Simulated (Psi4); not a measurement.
# Single-point calculation, with input and output: SiH$_{4}$ (part 1 of 2)

The run: single-point calculation of SiH$_{4}$, multiplicity 3. Method and program: CCSD(T)/cc-pVTZ, UHF (Psi4 1.11).

The geometry is that of the parent species in another charge or spin state. The geometry comes from this level: PBE0-D4/def2-TZVP.

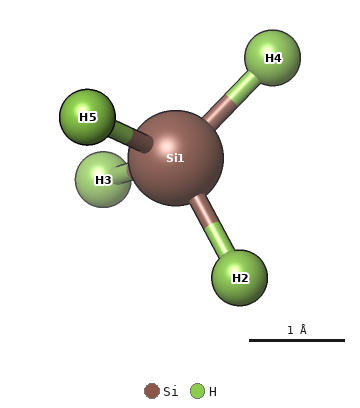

*The input geometry (ball-and-stick view, seen at a tilt; atoms are numbered from 1 in the order of the input).*

Key numbers

- outcome: converged
- total energy: −291.105615 hartree
- SCF energy: −290.928927 hartree
- MP2 energy: −291.063467 hartree
- CCSD energy: −291.098652 hartree
- correlation energy: −0.176688 hartree
- (T) correction: −0.006963 hartree
- basis functions: 90
- T1 diagnostic: 0.101
- ⟨S²⟩: 2.084
- hardware: 1 thread of AMD EPYC (Zen 5), 64 GiB of memory available, shared host
- wall time: 44 s
- peak memory: 0.91 GiB

Remarks

Also noted for this run: large T1.

Input file (input.dat)
```
memory 1.6 GB

molecule {
  0 3
  Si
  H 1 1.484596
  H 1 1.484602 2 109.45802
  H 1 1.484553 2 109.4747 3 -119.99887
  H 1 1.484636 4 109.47908 2 120.00375
  symmetry c1
}

set basis cc-pVTZ
set reference uhf
set puream true
set e_convergence 1e-09
set d_convergence 1e-08
set scf_type pk
set num_frozen_docc 5
set maxiter 200

energy_value, wavefunction = energy("ccsd(t)", return_wfn=True)
```

Command:
```bash
psi4 input.dat output.dat -n 1
```

What the program printed
```
Psi4 1.11 release

   => Loading Basis Set <=

    Name: CC-PVTZ
    Role: ORBITAL
    Keyword: BASIS

         ---------------------------------------------------------
                                   SCF
                              UHF Reference
                        1 Threads,   1525 MiB Core
         ---------------------------------------------------------

  ==> Geometry <==

    Molecular point group: c1
    Full point group: C1

    Geometry (in Angstrom), charge = 0, multiplicity = 3:

       Center              X                  Y                   Z               Mass
    ------------   -----------------  -----------------  -----------------  -----------------
         SI          -0.000006605331    -0.000010697852    -0.000009452990    27.976926534650
         H           -0.000006605331    -0.000010697852     1.484586547010     1.007825032230
         H           -0.000006605331     1.399799468478    -0.494554290839     1.007825032230
         H           -1.212126828867    -0.699796761293    -0.494945447761     1.007825032230
         H            1.212323401588    -0.699695040120    -0.494824396178     1.007825032230

  Running in c1 symmetry.

  Rotational constants: A =      2.84607  B =      2.84604  C =      2.84571 [cm^-1]
  Rotational constants: A =  85323.16499  B =  85321.98622  C =  85312.17889 [MHz]
  Nuclear repulsion =   21.270587480828532

  Charge       = 0
  Multiplicity = 3
  Electrons    = 18
  Nalpha       = 10
  Nbeta        = 8

  ==> Algorithm <==

  SCF Algorithm Type is PK.
  DIIS enabled.
  MOM disabled.
  Fractional occupation disabled.
  Guess Type is SAD.
  Energy threshold   = 1.00e-09
  Density threshold  = 1.00e-08
  Integral threshold = 1.00e-12

  ==> Primary Basis <==

  Basis Set: CC-PVTZ
    Blend: CC-PVTZ
    Number of shells: 36
    Number of basis functions: 90
    Number of Cartesian functions: 99
    Spherical Harmonics?: true
    Max angular momentum: 3

  ==> Integral Setup <==

  Using in-core PK algorithm.
   Calculation information:
      Number of atoms:                   5
      Number of AO shells:              36
      Number of primitives:             92
      Number of atomic orbitals:        99
      Number of basis functions:        90

      Integral cutoff                 1.00e-12
      Number of threads:                 1

  Performing in-core PK
  Using 16773120 doubles for integral storage.
  We computed 222111 shell quartets total.
  Whereas there are 222111 unique shell quartets.

  ==> DiskJK: Disk-Based J/K Matrices <==

    J tasked:                  Yes
    K tasked:                  Yes
    wK tasked:                  No
    Memory [MiB]:             1144
    Schwarz Cutoff:          1E-12

  Minimum eigenvalue in the overlap matrix is 2.2583866670E-03.
  Reciprocal condition number of the overlap matrix is 4.2617642713E-04.
    Using symmetric orthogonalization.

  ==> Pre-Iterations <==

  SCF Guess: Superposition of Atomic Densities via on-the-fly atomic UHF (no occupation information).

   -------------------------
    Irrep   Nso     Nmo
   -------------------------
     A         90      90
   -------------------------
    Total      90      90
   -------------------------

  ==> Iterations <==

                        Total Energy        Delta E     RMS |[F,P]|

   @UHF iter SAD:  -290.75911953892529   -2.90759e+02   0.00000e+00
   @UHF iter   1:  -290.88475020382396   -1.25631e-01   2.08971e-03 DIIS/ADIIS
   @UHF iter   2:  -290.92013253677680   -3.53823e-02   7.27145e-04 DIIS/ADIIS
   @UHF iter   3:  -290.92652465256594   -6.39212e-03   3.34864e-04 DIIS/ADIIS
   @UHF iter   4:  -290.92856479562278   -2.04014e-03   1.25462e-04 DIIS/ADIIS
   @UHF iter   5:  -290.92908950640390   -5.24711e-04   6.85819e-05 DIIS
   @UHF iter   6:  -290.92933171450392   -2.42208e-04   6.02203e-05 DIIS
   @UHF iter   7:  -290.92953999924606   -2.08285e-04   6.09345e-05 DIIS
   @UHF iter   8:  -290.92945363512410    8.63641e-05   5.96527e-05 DIIS
   @UHF iter   9:  -290.92896397677612    4.89658e-04   4.17157e-05 DIIS
[... 37 lines of further cycles ...]
   @UHF iter  47:  -290.92892684940909    2.02514e-08   1.75683e-07 DIIS
   @UHF iter  48:  -290.92892692855787   -7.91488e-08   3.09533e-07 DIIS
   @UHF iter  49:  -290.92892693581132   -7.25345e-09   8.40191e-08 DIIS
   @UHF iter  50:  -290.92892697492601   -3.91147e-08   2.74311e-07 DIIS
   @UHF iter  51:  -290.92892697174511    3.18090e-09   1.07253e-07 DIIS
   @UHF iter  52:  -290.92892697366153   -1.91642e-09   3.14907e-07 DIIS
   @UHF iter  53:  -290.92892697613530   -2.47377e-09   9.85064e-08 DIIS
   @UHF iter  54:  -290.92892697625115   -1.15847e-10   3.57197e-08 DIIS
   @UHF iter  55:  -290.92892697627923   -2.80806e-11   1.47188e-08 DIIS
   @UHF iter  56:  -290.92892697629077   -1.15392e-11   1.80636e-09 DIIS
  Energy and wave function converged.

  ==> Post-Iterations <==

   @Spin Contamination Metric:   8.400530775E-02
   @S^2 Expected:                2.000000000E+00
   @S^2 Observed:                2.084005308E+00
   @S   Expected:                1.000000000E+00
   @S   Observed:                1.000000000E+00

    Orbital Energies [Eh]
    ---------------------

    Alpha Occupied:

       1A    -68.807610     2A     -6.156486     3A     -4.272242
       4A     -4.260688     5A     -4.259057     6A     -0.820141
       7A     -0.660303     8A     -0.547793     9A     -0.476015
      10A     -0.128195

    Alpha Virtual:

      11A      0.117850    12A      0.134059    13A      0.145584
      14A      0.253372    15A      0.282273    16A      0.285557
      17A      0.307144    18A      0.308811    19A      0.354204
      20A      0.390849    21A      0.417299    22A      0.422497
      23A      0.513258    24A      0.667754    25A      0.709174
      26A      0.718627    27A      0.764710    28A      0.791507
      29A      0.824743    30A      0.977945    31A      0.980340
      32A      0.994595    33A      1.115613    34A      1.129709
      35A      1.152430    36A      1.162162    37A      1.164351
      38A      1.315760    39A      1.323758    40A      1.347550
      41A      1.532116    42A      1.533418    43A      1.537753
      44A      1.543033    45A      1.551577    46A      1.562742
      47A      1.572271    48A      1.732754    49A      1.780056
      50A      1.816516    51A      2.531595    52A      2.570497
      53A      2.636656    54A      2.799294    55A      3.052715
      56A      3.083186    57A      3.098918    58A      3.344266
      59A      3.344331    60A      3.408329    61A      3.411284
      62A      3.458735    63A      3.580182    64A      3.622201
      65A      3.643542    66A      3.765341    67A      3.784660
      68A      3.794665    69A      3.803988    70A      3.810427
      71A      3.884780    72A      3.891988    73A      3.951915
      74A      3.964346    75A      4.127987    76A      4.147880
      77A      4.155240    78A      4.166831    79A      4.186684
      80A      4.224518    81A      4.374973    82A      4.427166
      83A      4.434436    84A      4.456848    85A      4.504751
      86A      4.507210    87A      4.837922    88A      4.900772
      89A      4.957500    90A      5.950646

    Beta Occupied:

       1A    -68.804808     2A     -6.153561     3A     -4.261008
       4A     -4.258335     5A     -4.250239     6A     -0.692402
       7A     -0.481804     8A     -0.456182

    Beta Virtual:

       9A     -0.138293    10A      0.132103    11A      0.160279
      12A      0.169775    13A      0.188596    14A      0.304775
      15A      0.306264    16A      0.314158    17A      0.328849
      18A      0.344052    19A      0.407866    20A      0.420191
      21A      0.442694    22A      0.470812    23A      0.555035
      24A      0.731868    25A      0.732195    26A      0.741710
      27A      0.831814    28A      0.841192    29A      0.845200
      30A      1.012052    31A      1.014325    32A      1.020006
      33A      1.137593    34A      1.142860    35A      1.166540
      36A      1.181343    37A      1.207356    38A      1.336935
      39A      1.340828    40A      1.384145    41A      1.551262
      42A      1.554246    43A      1.561463    44A      1.568465
      45A      1.577856    46A      1.580583    47A      1.586319
      48A      1.768725    49A      1.793845    50A      1.821054
      51A      2.604600    52A      2.616346    53A      2.634342
      54A      2.826293    55A      3.092006    56A      3.097721
      57A      3.098106    58A      3.376797    59A      3.381145
      60A      3.426267    61A      3.437866    62A      3.466801
      63A      3.612098    64A      3.643318    65A      3.663654
      66A      3.801576    67A      3.814807    68A      3.820794
      69A      3.838393    70A      3.846458    71A      3.886049
      72A      3.933155    73A      3.966699    74A      3.973987
      75A      4.162163    76A      4.175876    77A      4.187904
      78A      4.188796    79A      4.206825    80A      4.222481
      81A      4.411020    82A      4.438592    83A      4.447853
      84A      4.483244    85A      4.507736    86A      4.511121
      87A      4.871609    88A      4.915246    89A      4.955720
      90A      5.961482

    Final Occupation by Irrep:
              A
    DOCC [     8 ]
    SOCC [     2 ]
    NA   [    10 ]
    NB   [     8 ]

  @UHF Final Energy:  -290.92892697629077

   => Energetics <=

    Nuclear Repulsion Energy =             21.2705874808285316
    One-Electron Energy =                -444.6521585363531130
    Two-Electron Energy =                 132.4526440792338349
    Total Energy =                       -290.9289269762907679

  UHF NO Occupations:
  HONO-2 :    8  A 1.9643316
  HONO-1 :    9  A 1.0000000
  HONO-0 :   10  A 1.0000000
  LUNO+0 :   11  A 0.0356684
  LUNO+1 :   12  A 0.0057688
  LUNO+2 :   13  A 0.0012143
  LUNO+3 :   14  A 0.0000032

Computation Completed

Properties will be evaluated at   0.000000,   0.000000,   0.000000 [a0]

Properties computed using the SCF density matrix

 Multipole Moments:

 ------------------------------------------------------------------------------------
     Multipole            Electronic (a.u.)      Nuclear  (a.u.)        Total (a.u.)
 ------------------------------------------------------------------------------------

 L = 1.  Multiply by 2.5417464519 to convert [e a0] to [Debye]
 Dipole X            :         -0.0002427            0.0001718           -0.0000709
 Dipole Y            :          0.8266996            0.0002782            0.8269778
 Dipole Z            :          0.7486102            0.0002458            0.7488560
 Magnitude           :                                                    1.1156512

 ------------------------------------------------------------------------------------

	total time  =          3 seconds =       0.05 minutes
 MINTS: Wrapper to libmints.

   Calculation information:
      Number of threads:                 1
      Number of atoms:                   5
      Number of AO shells:              36
      Number of SO shells:              36
      Number of primitives:             92
      Number of atomic orbitals:        99
      Number of basis functions:        90

      Number of irreps:                  1
      Integral cutoff                 1.00e-12
      Number of functions per irrep: [  90 ]

 OEINTS: Overlap, kinetic, potential, dipole, and quadrupole integrals
         stored in file 35.

      Computing two-electron integrals...done
      Computed 7192495 non-zero two-electron integrals.
        Stored in file 33.
```
